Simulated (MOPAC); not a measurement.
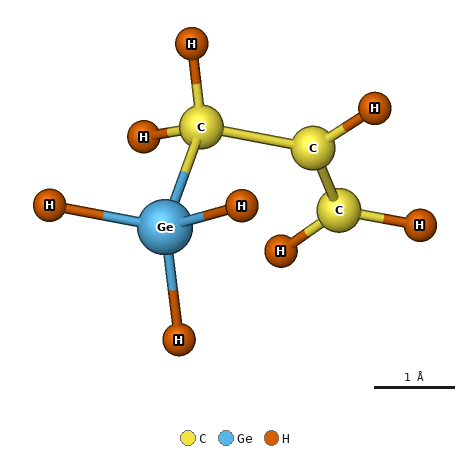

*The structure (ball-and-stick view, seen at a tilt). Sticks mark near contacts.*

Bond lengths as drawn: C–C 1.33 to 1.49 Å, C–Ge 1.97 Å, C–H 1.08 to 1.11 Å and Ge–H 1.52 Å.

## Frequency calculation, with input and output: C₃H₈Ge (part 1 of 4)

The run: frequency calculation of C₃H₈Ge. Method and program: PM6-D3, closed shell, dispersion D3 (MOPAC 23.2.5).

The geometry was optimised with PM6-D3.

## The input (c3h8ge.mop)
```
FORCE THERMO PM6-D3 THREADS=1 AUX(PRECISION=6)
job C3H8Ge

C     -1.175611 +1     1.582738 +1    -0.064353 +1
C     -0.094083 +1     1.014887 +1     0.471103 +1
C      0.007641 +1    -0.432127 +1     0.795538 +1
Ge     0.895262 +1    -1.352305 +1    -0.708976 +1
H     -2.076315 +1     1.042228 +1    -0.312726 +1
H     -1.236481 +1     2.634322 +1    -0.298593 +1
H      0.795304 +1     1.607320 +1     0.705451 +1
H     -0.985893 +1    -0.887299 +1     0.972519 +1
H      0.581480 +1    -0.594708 +1     1.726923 +1
H      2.287293 +1    -0.750955 +1    -0.855092 +1
H      0.046118 +1    -1.096271 +1    -1.948298 +1
H      0.956830 +1    -2.834192 +1    -0.363546 +1
```

Machine: 1 thread of AMD EPYC (Zen 3), 64 GiB of memory available, shared host.

Run as:
```bash
mopac c3h8ge.mop
```

## The program's output
```
MOPAC v23.2.5
PM6-D3 CALCULATION RESULTS

 *  PM6-D3     - CORRECT DISPERSION USING D3 METHOD
 *  FORCE      - FORCE CALCULATION SPECIFIED
 *  THREADS=1  - MULTI-THREADING NOT USED
 *  AUX        - OUTPUT AUXILIARY INFORMATION
 *  THERMO     - THERMODYNAMIC QUANTITIES TO BE CALCULATED
FORCE THERMO PM6-D3 THREADS=1 AUX(PRECISION=6)
 job C3H8Ge

   ATOM   CHEMICAL          X               Y               Z
  NUMBER   SYMBOL      (ANGSTROMS)     (ANGSTROMS)     (ANGSTROMS)

     1       C         -1.17561100  *   1.58273800  *  -0.06435300  *
     2       C         -0.09408300  *   1.01488700  *   0.47110300  *
     3       C          0.00764100  *  -0.43212700  *   0.79553800  *
     4      Ge          0.89526200  *  -1.35230500  *  -0.70897600  *
     5       H         -2.07631500  *   1.04222800  *  -0.31272600  *
     6       H         -1.23648100  *   2.63432200  *  -0.29859300  *
     7       H          0.79530400  *   1.60732000  *   0.70545100  *
     8       H         -0.98589300  *  -0.88729900  *   0.97251900  *
     9       H          0.58148000  *  -0.59470800  *   1.72692300  *
    10       H          2.28729300  *  -0.75095500  *  -0.85509200  *
    11       H          0.04611800  *  -1.09627100  *  -1.94829800  *
    12       H          0.95683000  *  -2.83419200  *  -0.36354600  *

          CARTESIAN COORDINATES

    NO.       ATOM           X           Y           Z

     1         C         -1.1756      1.5827     -0.0644
     2         C         -0.0941      1.0149      0.4711
     3         C          0.0076     -0.4321      0.7955
     4        Ge          0.8953     -1.3523     -0.7090
     5         H         -2.0763      1.0422     -0.3127
     6         H         -1.2365      2.6343     -0.2986
     7         H          0.7953      1.6073      0.7055
     8         H         -0.9859     -0.8873      0.9725
     9         H          0.5815     -0.5947      1.7269
    10         H          2.2873     -0.7510     -0.8551
    11         H          0.0461     -1.0963     -1.9483
    12         H          0.9568     -2.8342     -0.3635

           Empirical Formula: C3 H8 Ge  =    12 atoms

      MOLECULAR POINT GROUP   :   C1

      RHF CALCULATION, NO. OF DOUBLY OCCUPIED LEVELS = 12

          HEAT OF FORMATION =      21.805774 KCALS/MOLE

          CARTESIAN COORDINATE DERIVATIVES

   NUMBER  ATOM         X            Y            Z

     1       C     -0.032588    -0.014194     0.014333
     2       C      0.003368     0.038792    -0.020516
     3       C      0.001359     0.014426     0.011972
     4      Ge     -0.018502     0.005720    -0.011154
     5       H      0.012772    -0.017448     0.000204
     6       H     -0.001148     0.010440     0.003899
     7       H      0.007847    -0.021556    -0.006521
     8       H      0.002061    -0.011572     0.003198
     9       H      0.013536    -0.002564    -0.000700
    10       H     -0.001320    -0.009846     0.005863
    11       H      0.011189     0.003948    -0.004730
    12       H      0.001425     0.003854     0.004151

 DIPOLE           X         Y         Z       TOTAL
 POINT-CHG.     0.588     0.241     0.380     0.740
 HYBRID        -0.049     0.036    -0.164     0.175
 SUM            0.539     0.277     0.216     0.644

          GRADIENT NORM =   0.07804

          MOLECULAR WEIGHT =  116.69

          ROTATIONAL CONSTANTS IN CM(-1)

          A =    0.43800915   B =    0.07061065   C =    0.06672091

           PRINCIPAL MOMENTS OF INERTIA IN UNITS OF 10**(-40)*GRAM-CM**2

          A =       63.9091   B =      396.4381   C =      419.5499

          ORIENTATION OF MOLECULE IN FORCE CALCULATION

    NO.       ATOM         X         Y         Z

     1          C      -2.1397   -1.2180   -1.2087
     2          C      -0.8059   -1.2180   -1.2087
     3          C       0.0229    0.0159   -1.2087
     4         Ge       0.5304    0.4317    0.6535
     5          H      -2.7396   -0.3207   -1.2071
     6          H      -2.7308   -2.1207   -1.2054
     7          H      -0.2429   -2.1560   -1.2109
     8          H      -0.5179    0.8776   -1.6453
     9          H       0.9313   -0.1114   -1.8265
    10          H       1.3445   -0.7440    1.1785
    11          H      -0.7647    0.6055    1.4377
    12          H       1.3499    1.7150    0.6261

    FIRST DERIVATIVES WILL BE USED IN THE CALCULATION OF SECOND DERIVATIVES

          ESTIMATED TIME TO COMPLETE CALCULATION =        0.56 SECONDS

    FOR POINT-GROUP C1   THERE ARE   1 UNIQUE SYMMETRY FUNCTIONS.

 STEP:   1 TIME =     0.01 SECS, INTEGRAL =      0.01 TIME LEFT: 172799.98
 STEP:   2 TIME =     0.01 SECS, INTEGRAL =      0.02 TIME LEFT: 172799.98
 STEP:   3 TIME =     0.01 SECS, INTEGRAL =      0.02 TIME LEFT: 172799.97
 STEP:   4 TIME =     0.01 SECS, INTEGRAL =      0.03 TIME LEFT: 172799.96
 STEP:   5 TIME =     0.00 SECS, INTEGRAL =      0.03 TIME LEFT: 172799.96
 STEP:   6 TIME =     0.00 SECS, INTEGRAL =      0.03 TIME LEFT: 172799.96
 STEP:   7 TIME =     0.00 SECS, INTEGRAL =      0.03 TIME LEFT: 172799.96
 STEP:   8 TIME =     0.00 SECS, INTEGRAL =      0.03 TIME LEFT: 172799.96
 STEP:   9 TIME =     0.01 SECS, INTEGRAL =      0.04 TIME LEFT: 172799.95
 STEP:  10 TIME =     0.01 SECS, INTEGRAL =      0.05 TIME LEFT: 172799.95
 STEP:  11 TIME =     0.01 SECS, INTEGRAL =      0.05 TIME LEFT: 172799.94
 STEP:  12 TIME =     0.01 SECS, INTEGRAL =      0.06 TIME LEFT: 172799.93
 STEP:  13 TIME =     0.01 SECS, INTEGRAL =      0.07 TIME LEFT: 172799.92
 STEP:  14 TIME =     0.01 SECS, INTEGRAL =      0.08 TIME LEFT: 172799.91
 STEP:  15 TIME =     0.01 SECS, INTEGRAL =      0.09 TIME LEFT: 172799.91
 STEP:  16 TIME =     0.01 SECS, INTEGRAL =      0.09 TIME LEFT: 172799.90
 STEP:  17 TIME =     0.00 SECS, INTEGRAL =      0.09 TIME LEFT: 172799.90
 STEP:  18 TIME =     0.00 SECS, INTEGRAL =      0.09 TIME LEFT: 172799.90
 STEP:  19 TIME =     0.00 SECS, INTEGRAL =      0.09 TIME LEFT: 172799.90
 STEP:  20 TIME =     0.01 SECS, INTEGRAL =      0.10 TIME LEFT: 172799.89
 STEP:  21 TIME =     0.01 SECS, INTEGRAL =      0.11 TIME LEFT: 172799.88
 STEP:  22 TIME =     0.01 SECS, INTEGRAL =      0.12 TIME LEFT: 172799.88
 STEP:  23 TIME =     0.01 SECS, INTEGRAL =      0.12 TIME LEFT: 172799.87
 STEP:  24 TIME =     0.01 SECS, INTEGRAL =      0.13 TIME LEFT: 172799.86
 STEP:  25 TIME =     0.01 SECS, INTEGRAL =      0.14 TIME LEFT: 172799.85
 STEP:  26 TIME =     0.01 SECS, INTEGRAL =      0.15 TIME LEFT: 172799.84
 STEP:  27 TIME =     0.00 SECS, INTEGRAL =      0.15 TIME LEFT: 172799.84
 STEP:  28 TIME =     0.00 SECS, INTEGRAL =      0.15 TIME LEFT: 172799.84
 STEP:  29 TIME =     0.01 SECS, INTEGRAL =      0.16 TIME LEFT: 172799.84
 STEP:  30 TIME =     0.01 SECS, INTEGRAL =      0.16 TIME LEFT: 172799.83
 STEP:  31 TIME =     0.01 SECS, INTEGRAL =      0.17 TIME LEFT: 172799.82
 STEP:  32 TIME =     0.01 SECS, INTEGRAL =      0.18 TIME LEFT: 172799.81
 STEP:  33 TIME =     0.01 SECS, INTEGRAL =      0.19 TIME LEFT: 172799.80
 STEP:  34 TIME =     0.01 SECS, INTEGRAL =      0.20 TIME LEFT: 172799.80
 STEP:  35 TIME =     0.01 SECS, INTEGRAL =      0.20 TIME LEFT: 172799.79
 STEP:  36 TIME =     0.01 SECS, INTEGRAL =      0.21 TIME LEFT: 172799.78

(To convert to Hartree/Bohr^2, multiply by (10^(-21) x N x a0^2)/(4.184 x 627.51) =  0.0642)

           FORCE MATRIX IN MILLIDYNES/ANGSTROM

                  C  1       C  2       C  3      Ge  4       H  5       H  6
 ------------------------------------------------------------------------------
     C    1  15.254746
     C    2   9.697270  16.144197
     C    3   0.922860   4.160981  10.672961
    Ge    4   0.043671   0.449361   1.598704   7.234155
     H    5   3.621624   0.733462   0.066518   0.007845   4.328927
     H    6   3.614934   0.737259   0.136398   0.014971   0.441569   4.324521
     H    7   0.738220   3.466364   0.627621   0.040896   0.147687   0.057508
     H    8   0.029320   0.647888   3.434937   0.433379   0.019839   0.006864
     H    9   0.044333   0.652017   3.438364   0.432900   0.006207   0.015820
     H   10   0.004118   0.013928   0.217322   2.745537   0.001228   0.000883
     H   11   0.007976   0.015984   0.221842   2.737717   0.003000   0.001633
     H   12   0.008197   0.036851   0.219548   2.749012   0.003039   0.003440

                  H  7       H  8       H  9       H 10       H 11       H 12
 ------------------------------------------------------------------------------
     H    7   4.308577
     H    8   0.046198   4.182076
     H    9   0.021493   0.431548   4.178839
     H   10   0.002395   0.040818   0.008422   3.138482
     H   11   0.001534   0.007792   0.041128   0.234595   3.132886
     H   12   0.001060   0.006577   0.006545   0.233926   0.232743   3.140405

          HEAT OF FORMATION =      21.805774 KCALS/MOLE

          ZERO POINT ENERGY      55.657 KCAL/MOL

           NORMAL COORDINATE ANALYSIS (Total motion = 1 Angstrom)

   Root No.       1         2         3         4         5         6         7         8

                 1 A       2 A       3 A       4 A       5 A       6 A       7 A       8 A

                  43.0      70.8     227.5     419.8     504.9     519.2     532.6     675.8

           1    0.0095    0.0259    0.0292   -0.0351   -0.0016   -0.0034   -0.0027   -0.0028
           2   -0.0178    0.0345    0.0162   -0.0458    0.0029    0.0015    0.0032   -0.0012
           3    0.0134    0.0879    0.0158    0.0024   -0.0004   -0.0036    0.0101    0.0046
           4    0.0095    0.0260    0.0286   -0.0344   -0.0011   -0.0026   -0.0010   -0.0026
           5    0.0049    0.0082    0.0301    0.0545    0.0004   -0.0267   -0.0276    0.0001
           6   -0.0116   -0.0355    0.0757   -0.0063    0.0018    0.0049   -0.0590   -0.0363
           7   -0.0105    0.0494    0.0070    0.0377   -0.0092   -0.0106   -0.0223    0.0093
           8    0.0183   -0.0075    0.0431    0.0070    0.0058   -0.0109   -0.0110   -0.0034
           9   -0.0019   -0.0241   -0.0221   -0.0242    0.0026   -0.0021   -0.0808    0.0702
          10   -0.0015   -0.0182   -0.0110    0.0050    0.0078    0.0063    0.0057   -0.0016
          11   -0.0009   -0.0064   -0.0150    0.0012   -0.0057    0.0100    0.0055    0.0003
          12   -0.0002   -0.0060   -0.0133    0.0047   -0.0013   -0.0004    0.0225   -0.0132
          13   -0.0057    0.0446    0.0192   -0.1283   -0.0009    0.0259    0.0304   -0.0083
          14   -0.0281    0.0469    0.0097   -0.1120    0.0033    0.0226    0.0273   -0.0050
          15    0.0423    0.2012   -0.1440   -0.0254   -0.0036    0.0400   -0.1953   -0.1506
          16    0.0249    0.0080    0.0393    0.0619   -0.0038   -0.0352   -0.0377    0.0022
          17   -0.0279    0.0463    0.0101   -0.1130    0.0043    0.0232    0.0287   -0.0044
          18    0.0070    0.0845    0.1196    0.0356   -0.0012   -0.0564    0.2840    0.2091
          19    0.0252    0.0084    0.0401   -0.0237    0.0018   -0.0086   -0.0064   -0.0055
          20    0.0144   -0.0018    0.0361    0.0512    0.0029   -0.0273   -0.0278   -0.0017
          21   -0.0407   -0.1457    0.2247    0.0143    0.0020   -0.0212    0.0552   -0.0247
          22   -0.0276    0.0773   -0.0135    0.1280   -0.0602   -0.0372   -0.0500    0.0163
          23    0.0159   -0.0030    0.0280    0.0309    0.0215   -0.0263   -0.0111    0.0170
          24    0.0147   -0.0494   -0.0224   -0.0779    0.0879    0.0006   -0.0349    0.0867
          25   -0.0137    0.0691   -0.0075    0.0604   -0.0565   -0.0260   -0.0193    0.0243
          26    0.0411   -0.0255    0.0418   -0.0935    0.0569   -0.0022    0.0346    0.0259
          27   -0.0113    0.0097   -0.0404    0.0274   -0.0719   -0.0239   -0.0726    0.0775
          28   -0.2045   -0.0058   -0.0315   -0.0239   -0.0299   -0.1138   -0.0010   -0.0167
          29   -0.1139    0.0102   -0.0464   -0.0128    0.1109   -0.1239   -0.0220    0.0212
          30    0.0620    0.0120   -0.0497    0.0152    0.2834   -0.0960   -0.0420    0.0797
          31    0.0026   -0.0495   -0.0247   -0.0449   -0.1526   -0.0870   -0.0185    0.0410
          32    0.2284   -0.0465   -0.0434   -0.0318    0.0240   -0.1431   -0.0064   -0.0160
          33   -0.0446   -0.0487   -0.0281   -0.0672   -0.2497   -0.1075   -0.0251    0.0753
          34    0.2035   -0.0505    0.0003   -0.0086   -0.1204    0.0272    0.0014    0.0150
          35   -0.1322    0.0149   -0.0206    0.0083    0.0771   -0.0132    0.0013   -0.0055
          36   -0.0159    0.0312    0.0697    0.0747    0.0010    0.3064   -0.0420    0.1412

   Root No.       9        10        11        12        13        14        15        16

                 9 A      10 A      11 A      12 A      13 A      14 A      15 A      16 A

                 773.5     801.6     818.8     841.1     962.4     966.2    1037.2    1046.3

           1   -0.0020   -0.0055   -0.0020   -0.0058    0.0173    0.0038    0.0041   -0.0313
           2   -0.0024    0.0030   -0.0019    0.0069    0.0532    0.0218    0.0001   -0.0155
           3   -0.0006    0.0000   -0.0005   -0.0001   -0.0074    0.0167   -0.0855   -0.0119
           4   -0.0015   -0.0033   -0.0015   -0.0030    0.0125    0.0040    0.0008   -0.0098
           5   -0.0071    0.0054   -0.0044    0.0067    0.0029   -0.0027    0.0034   -0.0108
           6    0.0046    0.0026   -0.0019    0.0030    0.0190   -0.0646    0.0173    0.0172
           7   -0.0057    0.0304    0.0017    0.0414   -0.0309   -0.0110   -0.0041    0.0488
           8    0.0037   -0.0175    0.0011   -0.0257   -0.0253   -0.0121   -0.0014    0.0181
           9   -0.0466   -0.0057    0.0110   -0.0066   -0.0047    0.0126    0.0045   -0.0076
          10   -0.0007   -0.0064   -0.0028   -0.0008    0.0011    0.0007   -0.0003    0.0010
          11   -0.0017    0.0037   -0.0054    0.0007   -0.0004    0.0000    0.0001   -0.0010
          12   -0.0005    0.0009    0.0015    0.0002    0.0008   -0.0012    0.0001   -0.0005
          13    0.0117   -0.0370    0.0046   -0.0567   -0.1735   -0.0790    0.0092   -0.0154
          14    0.0081   -0.0212    0.0030   -0.0325   -0.0972   -0.0437    0.0032   -0.0009
          15    0.0453    0.0022   -0.0119    0.0023   -0.0355    0.1265    0.3822    0.0389
          16   -0.0169    0.0237   -0.0101    0.0424    0.2253    0.0919    0.0082   -0.0938
          17    0.0080   -0.0190    0.0038   -0.0297   -0.1039   -0.0458   -0.0009    0.0285
          18   -0.0518   -0.0101    0.0179   -0.0087    0.0404   -0.0948    0.3457    0.0332
          19    0.0016   -0.0247   -0.0019   -0.0385   -0.0561   -0.0380    0.0087   -0.0521
          20   -0.0044   -0.0093   -0.0039   -0.0172   -0.0389   -0.0303    0.0070   -0.0315
          21    0.0288    0.0021   -0.0134    0.0014   -0.1347    0.3999    0.0558   -0.0249
          22   -0.0096   -0.0437    0.0003   -0.0564   -0.0897   -0.0283    0.0198   -0.1665
          23   -0.0071    0.0159   -0.0037    0.0098   -0.1036   -0.0221    0.0144   -0.1532
          24   -0.0554    0.1312    0.0032    0.1586   -0.0929    0.0076    0.0069   -0.1008
          25   -0.0077   -0.0521    0.0007   -0.0560    0.0131    0.0472   -0.0357    0.1674
          26   -0.0094    0.0513   -0.0004    0.0676    0.0026    0.0592   -0.0524    0.3249
          27   -0.0432   -0.1269    0.0093   -0.1514    0.0520    0.0820   -0.0353    0.1310
          28    0.0447    0.1341    0.2699   -0.0838    0.0080    0.0039   -0.0012    0.0002
          29    0.1147    0.0893    0.1009   -0.0817    0.0133   -0.0005   -0.0023    0.0041
          30    0.1992    0.0169   -0.2185   -0.0670    0.0175   -0.0066   -0.0025    0.0091
          31    0.1217   -0.0232   -0.0494    0.0544   -0.0048   -0.0109   -0.0005   -0.0048
          32    0.0783   -0.1261    0.3342    0.0955   -0.0021   -0.0011   -0.0024   -0.0060
          33    0.1920   -0.0275   -0.1705    0.0777   -0.0067   -0.0173   -0.0010   -0.0080
          34    0.0170    0.2225    0.0078   -0.1340    0.0082    0.0035    0.0001    0.0027
          35    0.0019   -0.1413    0.0168    0.0857   -0.0058   -0.0027   -0.0003   -0.0004
          36    0.2306   -0.0134    0.1713    0.0153    0.0213    0.0101   -0.0009   -0.0181

   Root No.      17        18        19        20        21        22        23        24

                17 A      18 A      19 A      20 A      21 A      22 A      23 A      24 A

                1185.6    1212.1    1281.7    1294.0    1341.7    1787.1    2273.3    2275.0

           1   -0.0010    0.0169   -0.0255    0.0051   -0.0370   -0.2273   -0.0000    0.0000
           2    0.0062   -0.0233    0.0306   -0.0092    0.0059   -0.0014   -0.0000   -0.0000
           3   -0.0057    0.0002   -0.0004   -0.0007    0.0002   -0.0002    0.0001    0.0000
           4    0.0018    0.0005   -0.0120   -0.0022   -0.0305    0.2595    0.0002    0.0000
           5   -0.0182    0.0984   -0.0387    0.0199   -0.0262    0.0330   -0.0000    0.0003
           6    0.0263   -0.0023    0.0035    0.0078   -0.0009   -0.0014   -0.0001   -0.0003
           7   -0.0241   -0.0278    0.0019   -0.0298    0.0209   -0.0260   -0.0016   -0.0007
           8   -0.0119   -0.0872   -0.0226   -0.0416    0.0242   -0.0172    0.0004   -0.0019
           9   -0.0575   -0.0109    0.0020    0.0084   -0.0024    0.0055    0.0003    0.0004
          10    0.0003    0.0002    0.0001    0.0003   -0.0001   -0.0001   -0.0085   -0.0022
          11    0.0010    0.0003    0.0002    0.0005   -0.0002   -0.0002    0.0027   -0.0085
          12   -0.0019   -0.0003    0.0000   -0.0000    0.0001   -0.0003    0.0017    0.0025
          13   -0.0211    0.1479   -0.1279    0.1081    0.2612   -0.0492   -0.0005   -0.0001
          14   -0.0117    0.0822   -0.0459    0.0623    0.2027    0.1199    0.0004    0.0002
          15    0.0173    0.0004    0.0033    0.0002   -0.0015   -0.0000   -0.0004   -0.0002
          16    0.0229   -0.0336    0.0011    0.0694    0.2896   -0.0547   -0.0000   -0.0002
          17   -0.0131    0.0304    0.0026   -0.0464   -0.2121   -0.1050   -0.0001   -0.0000
          18   -0.0016   -0.0033   -0.0014   -0.0021   -0.0006    0.0018   -0.0001    0.0002
          19   -0.0218    0.1248    0.4281   -0.1032    0.0601    0.0281   -0.0004    0.0004
          20   -0.0314    0.1549    0.2350   -0.0480    0.0367   -0.1126    0.0004   -0.0003
          21   -0.0416    0.0081    0.0032   -0.0104    0.0023   -0.0021    0.0001    0.0001
          22    0.0799   -0.1837    0.1140    0.2547   -0.0671    0.0222   -0.0009    0.0023
          23    0.2300   -0.1292    0.0254    0.0873   -0.0234    0.0134    0.0008   -0.0010
          24    0.3281    0.0610   -0.0369   -0.1079    0.0222   -0.0025   -0.0035    0.0035
          25    0.1996    0.0480    0.0010   -0.0327    0.0180   -0.0125   -0.0011   -0.0005
          26    0.0434   -0.0120    0.1346    0.2782   -0.0407   -0.0756    0.0010    0.0011
          27    0.2784    0.0873   -0.0307   -0.0725    0.0177   -0.0283    0.0054    0.0012
          28    0.0017    0.0023   -0.0000    0.0009   -0.0004   -0.0003    0.1706   -0.2112
          29   -0.0022   -0.0008   -0.0023    0.0000   -0.0003    0.0015   -0.2777    0.2675
          30   -0.0073   -0.0026   -0.0036   -0.0006   -0.0001    0.0009    0.1323   -0.1224
          31   -0.0038    0.0003    0.0006   -0.0013    0.0002    0.0006    0.4148    0.1080
          32    0.0014    0.0029    0.0005    0.0005   -0.0004    0.0005   -0.0507   -0.0430
          33   -0.0059   -0.0002    0.0005   -0.0014   -0.0001    0.0013   -0.2613   -0.0614
          34    0.0008    0.0004   -0.0004   -0.0001    0.0002   -0.0009    0.0468    0.2697
          35   -0.0010   -0.0044   -0.0006   -0.0024    0.0016   -0.0021    0.1252    0.4064
          36    0.0124    0.0264    0.0031    0.0103   -0.0066    0.0033    0.0025   -0.0029

   Root No.      25        26        27        28        29        30

                25 A      26 A      27 A      28 A      29 A      30 A

                2371.6    2665.5    2724.2    2736.1    2751.1    2792.8
```

The MOPAC run behind this (12 atoms in its input) took 0.32 s of wall time on one thread of AMD EPYC 7R43 (Zen 3). The machine was shared with other jobs.
